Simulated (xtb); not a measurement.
## Molecular dynamics, with input and output: C8N8W (charge −3) (part 1 of 2)

C8N8W, charge −3, multiplicity 2, computed with GFN1-xTB (xtb 6.7.1).

The geometry was optimised with GFN1-xTB.

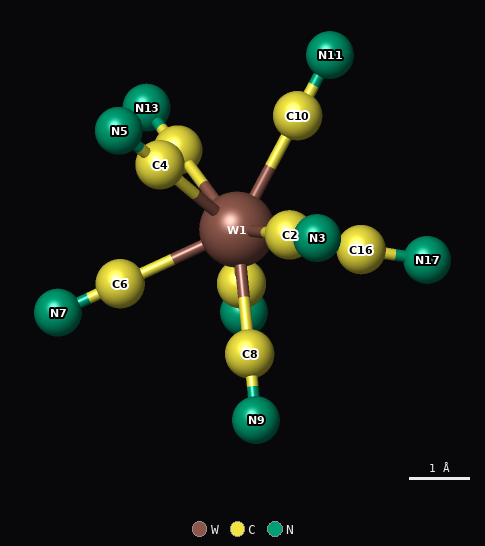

The starting structure (ball-and-stick view, seen at a tilt; atoms are numbered from 1 in the order of the input). Sticks mark near contacts.

## Input (mol.xyz)
```
17
start
W     -0.00004100    -0.00001800     0.00002100
C      1.81660700    -0.00308500     1.20519500
N      2.77911000    -0.00505900     1.85424100
C      0.00141900     1.81341100     1.20992200
N      0.00212800     2.77429500     1.86139600
C     -1.81846900    -0.00124000     1.20246000
N     -2.78197900    -0.00174300     1.84998800
C     -0.00308300    -1.81781200     1.20333300
N     -0.00510800    -2.78106100     1.85130400
C      1.28523700     1.28488400    -1.20392700
N      1.96648900     1.96556000    -1.85225400
C     -1.28300800     1.28928900    -1.20180600
N     -1.96291100     1.97227300    -1.84906200
C     -1.28344600    -1.28042300    -1.21065800
N     -1.96358000    -1.95884700    -1.86250200
C      1.28492100    -1.28484100    -1.20446700
N      1.96571500    -1.96556300    -1.85317400
```

## File xcontrol
```
$md
   temp=300
   time=0.2
   step=2
   dump=20
   hmass=1
   shake=0
   nvt=false
$end
```

Hardware: 1 thread of Intel Xeon @ 2.50GHz (Skylake/Cascade Lake), 189 GiB of memory available, shared host.

Command:
```bash
xtb -I xcontrol --md --gfn 1 --chrg -3 --uhf 1 -- mol.xyz > out.txt
```

## Log
```
* xtb version 6.7.1
   ID    Z sym.   atoms
    1   74 W      1
    2    6 C      2, 4, 6, 8, 10, 12, 14, 16
    3    7 N      3, 5, 7, 9, 11, 13, 15, 17

           -------------------------------------------------
          |                Calculation Setup                |
           -------------------------------------------------

          program call               : xtb -I xcontrol --md --gfn 1 --chrg -3 --uhf 1 -- mol.xyz
          coordinate file            : mol.xyz
          omp threads                :                     1

           -------------------------------------------------
          |                 G F N 1 - x T B                 |
           -------------------------------------------------

      * Hamiltonian:
        H0-scaling (s, p, d)           1.850000    2.250000    2.000000
        zeta-weighting                 0.000000
      * Dispersion:
        s8                             2.400000
        a1                             0.630000
        a2                             5.000000
        s9                             0.000000
      * Repulsion:
        kExp                           1.500000
        rExp                           1.000000
      * Coulomb:
        alpha                          2.000000
        third order                    atomic
        anisotropic                    false
      * Halogen bond correction:
        rad-scale                      1.300000
        damping                        0.440000

          ...................................................
          :                      SETUP                      :
          :.................................................:
          :  # basis functions                  74          :
          :  # atomic orbitals                  73          :
          :  # shells                           35          :
          :  # electrons                        81          :
          :  # halogen bonds                     0          :
          :  max. iterations                   250          :
          :  Hamiltonian                  GFN1-xTB          :
          :  restarted?                      false          :
          :  GBSA solvation                  false          :
          :  PC potential                    false          :
          :  electronic temp.          300.0000000     K    :
          :  accuracy                    1.0000000          :
          :  -> integral cutoff          0.2500000E+02      :
          :  -> integral neglect         0.1000000E-07      :
          :  -> SCF convergence          0.1000000E-05 Eh   :
          :  -> wf. convergence          0.2000000E-04 e    :
          :  Broyden damping             0.4000000          :
          :  net charge                         -3          :
          :  unpaired electrons                  1          :
          ...................................................

 iter      E             dE          RMSdq      gap      omega  full diag
   1    -45.5600832 -0.455601E+02  0.102E+01    3.40       0.0  T
   2    -45.5825233 -0.224401E-01  0.583E+00    2.95       1.0  T
   3    -45.5758246  0.669866E-02  0.120E+00    2.92       1.0  T
   4    -45.5745060  0.131858E-02  0.703E-01    2.88       1.0  T
   5    -45.5834521 -0.894603E-02  0.101E-02    2.92       2.4  T
   6    -45.5834534 -0.131598E-05  0.850E-04    2.92      28.5  T
   7    -45.5834534 -0.604082E-09  0.409E-04    2.92      59.2  T
   8    -45.5834534 -0.535181E-09  0.437E-05    2.92     555.6  T
   9    -45.5834534 -0.221689E-10  0.785E-06    2.92    3090.2  T

   *** convergence criteria satisfied after 9 iterations ***

         #    Occupation            Energy/Eh            Energy/eV
      -------------------------------------------------------------
         1        2.0000           -0.3451037              -9.3908
       ...           ...                  ...                  ...
        35        2.0000           -0.0530307              -1.4430
        36        2.0000           -0.0412350              -1.1221
        37        2.0000           -0.0412220              -1.1217
        38        2.0000           -0.0398218              -1.0836
        39        2.0000           -0.0375658              -1.0222
        40        2.0000           -0.0375566              -1.0220
        41        1.0000            0.0201064               0.5471 (HOMO)
        42                          0.1275403               3.4705 (LUMO)
        43                          0.1275656               3.4712
        44                          0.1580511               4.3008
        45                          0.1580957               4.3020
        46                          0.1680633               4.5732
       ...                                ...                  ...
        73                          2.0161713              54.8628
      -------------------------------------------------------------
                  HL-Gap            0.1074338 Eh            2.9234 eV
             Fermi-level            0.0327126 Eh            0.8902 eV

 SCC (total)                   0 d,  0 h,  0 min,  0.069 sec
 SCC setup                      ...        0 min,  0.000 sec (  0.351%)
 Dispersion                     ...        0 min,  0.000 sec (  0.385%)
 classical contributions        ...        0 min,  0.000 sec (  0.086%)
 integral evaluation            ...        0 min,  0.016 sec ( 23.275%)
 iterations                     ...        0 min,  0.017 sec ( 24.421%)
 molecular gradient             ...        0 min,  0.035 sec ( 50.122%)
 printout                       ...        0 min,  0.001 sec (  1.319%)

         :::::::::::::::::::::::::::::::::::::::::::::::::::::
         ::                     SUMMARY                     ::
         :::::::::::::::::::::::::::::::::::::::::::::::::::::
         :: total energy             -44.843254110154 Eh    ::
         :: gradient norm              0.000159989455 Eh/a0 ::
         :: HOMO-LUMO gap              2.923423438206 eV    ::
         ::.................................................::
         :: SCC energy               -45.583453373116 Eh    ::
         :: -> electrostatic           0.727373353632 Eh    ::
         :: repulsion energy           0.756126737842 Eh    ::
         :: dispersion energy         -0.015927474880 Eh    ::
         :: halogen bond corr.         0.000000000000 Eh    ::
         :: add. restraining           0.000000000000 Eh    ::
         :: total charge              -3.000000000000 e     ::
         :::::::::::::::::::::::::::::::::::::::::::::::::::::

           -------------------------------------------------
          |                Property Printout                |
           -------------------------------------------------

    * Orbital Energies and Occupations

         #    Occupation            Energy/Eh            Energy/eV
      -------------------------------------------------------------
         1        2.0000           -0.3451037              -9.3908
       ...           ...                  ...                  ...
        29        2.0000           -0.0803689              -2.1869
        30        2.0000           -0.0803113              -2.1854
        31        2.0000           -0.0799283              -2.1750
        32        2.0000           -0.0766501              -2.0858
        33        2.0000           -0.0715658              -1.9474
        34        2.0000           -0.0531422              -1.4461
        35        2.0000           -0.0530307              -1.4430
        36        2.0000           -0.0412350              -1.1221
        37        2.0000           -0.0412220              -1.1217
        38        2.0000           -0.0398218              -1.0836
        39        2.0000           -0.0375658              -1.0222
        40        2.0000           -0.0375566              -1.0220
        41        1.0000            0.0201064               0.5471 (HOMO)
        42                          0.1275403               3.4705 (LUMO)
        43                          0.1275656               3.4712
        44                          0.1580511               4.3008
        45                          0.1580957               4.3020
        46                          0.1680633               4.5732
        47                          0.1680815               4.5737
        48                          0.1756517               4.7797
        49                          0.1890356               5.1439
        50                          0.1891331               5.1466
        51                          0.1971459               5.3646
        52                          0.1971527               5.3648
       ...                                ...                  ...
        73                          2.0161713              54.8628
      -------------------------------------------------------------
                  HL-Gap            0.1074338 Eh            2.9234 eV
             Fermi-level            0.0327126 Eh            0.8902 eV

  Mulliken/CM5 charges         n(s)   n(p)   n(d)
     1W     0.00338  0.47988   0.451  1.221  4.325
     2C     0.10013  0.16513   1.221  2.679  0.000
     3N    -0.47545 -0.60001   1.679  3.797  0.000
     4C     0.09997  0.16496   1.221  2.679  0.000
     5N    -0.47549 -0.60004   1.679  3.797  0.000
     6C     0.10012  0.16512   1.221  2.679  0.000
     7N    -0.47545 -0.60001   1.679  3.797  0.000
     8C     0.09996  0.16495   1.221  2.679  0.000
     9N    -0.47549 -0.60004   1.679  3.797  0.000
    10C     0.09994  0.16492   1.221  2.679  0.000
    11N    -0.47549 -0.60004   1.679  3.797  0.000
    12C     0.10016  0.16516   1.221  2.679  0.000
    13N    -0.47544 -0.60000   1.679  3.797  0.000
    14C     0.09993  0.16490   1.221  2.679  0.000
    15N    -0.47550 -0.60004   1.679  3.797  0.000
    16C     0.10016  0.16516   1.221  2.679  0.000
    17N    -0.47544 -0.60000   1.679  3.797  0.000

Wiberg/Mayer (AO) data.
largest (>0.10) Wiberg bond orders for each atom

 ---------------------------------------------------------------------------
     #   Z sym  total        # sym  WBO       # sym  WBO       # sym  WBO
```

Time and hardware: the xtb run behind this (17 atoms in its input) took 6.8 s on one thread of Intel Xeon at 2.5 GHz (Skylake/Cascade Lake). The machine was shared with other jobs, which can slow a run.
